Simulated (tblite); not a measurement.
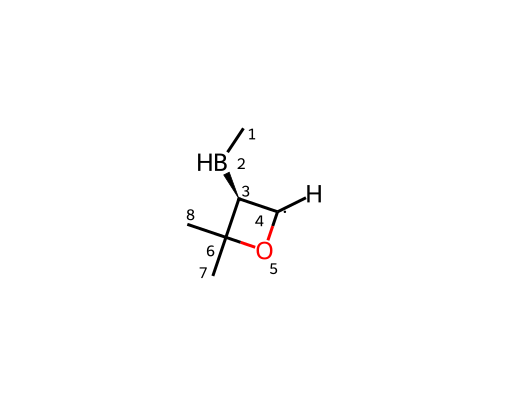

Skeletal drawing with numbered atoms; wedges and dashes mark any stereocentres. The configuration is that of a computed structure (GFN2-xTB).

Assign CIP descriptors.

Answer. C3: S.

Write the isomeric SMILES.

Answer. CB[C@H]1[CH]OC1(C)C

Run time: the GFN2-xTB harmonic vibrations run behind this (20 atoms in its input) took 0.57 s of wall time on one thread of Arm Neoverse V2, with a peak memory of 0.18 GiB. The host was shared, so the time is rough.
